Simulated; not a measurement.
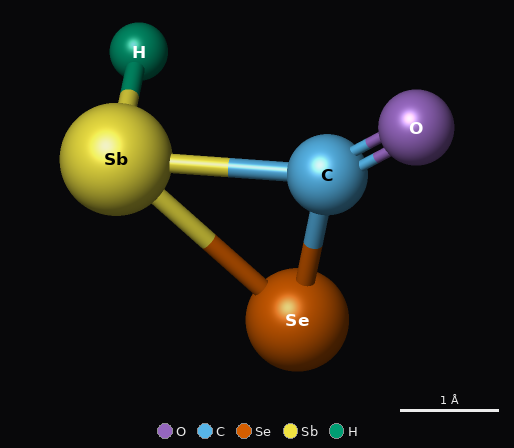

The structure as it stands in the input.

The calculation was set up as follows.

```yaml
crystal:
  periodic: [false, false, false]
  atoms:
    - {symbol: O, position_ang: [0.922222, -1.616947, 0.713034]}
    - {symbol: C, position_ang: [0.172955, -0.761785, 0.413597]}
    - {symbol: Se, position_ang: [-1.594513, -0.632603, -0.303000]}
    - {symbol: Sb, position_ang: [-0.105802, 1.422027, 0.335546]}
    - {symbol: H, position_ang: [0.655038, 1.515607, -1.200577]}
basis:
  gaussian: {orbitals: def2-SVP}
hamiltonian: {xc: {name: r2SCAN}}
md: {timestep: 0.5 fs, n_steps: 50, ensemble: nvt_nose_hoover, temperature: 300, initial_velocities: maxwell_boltzmann, seed: 861}
```

Command:

```sh
dft run in.yaml --threads 2 --pin off --events-out ev --progress --plain --max-ram 4352MiB
```

What the program printed (its end):

```
mean field -74977.50504064 eV, -2755.3724886654 hartree, gradient 1.2e-5 eV, S^2 0.000000; 1 other end points of the search recorded, 0 dependent functions left out
the calculation of the forces begins
reference -74977.50504798 eV, -2755.3724889351 hartree; 36, 36 occupied and 55, 55 virtual orbitals, 1021 factors
md step    50: t =    25.00 fs  T =   213.2 K  F+E_penalty+E_count = -74977.50504064 eV  E_kin = 0.082674 eV  conserved = -74977.42335949 eV  (31 SCF iters)
Total energy: -74977.50504798 eV, -2755.3724889351 hartree
Atom 0 at     0.909614    -1.739481     0.672318 Å, force    -0.345340     0.396828     0.186612 eV/Å
Atom 1 at     0.132699    -0.867026     0.464114 Å, force     0.396864     0.162756    -0.354117 eV/Å
Atom 2 at    -1.578624    -0.645542    -0.298848 Å, force    -0.315260    -0.236326     0.008805 eV/Å
Atom 3 at    -0.110877     1.457766     0.333160 Å, force     0.272677    -0.389041     0.089306 eV/Å
Atom 4 at     0.703092     1.411129    -1.193300 Å, force    -0.008941     0.065783     0.069393 eV/Å
Dipole moment:    -0.119322     0.502075    -0.021354 e Å
```

Self-consistency was reached.

Cost: the run behind this (5 atoms in its input) took 2.1 min of wall time on 2 threads of Arm Neoverse V2. The host was shared, and the program was a development build.
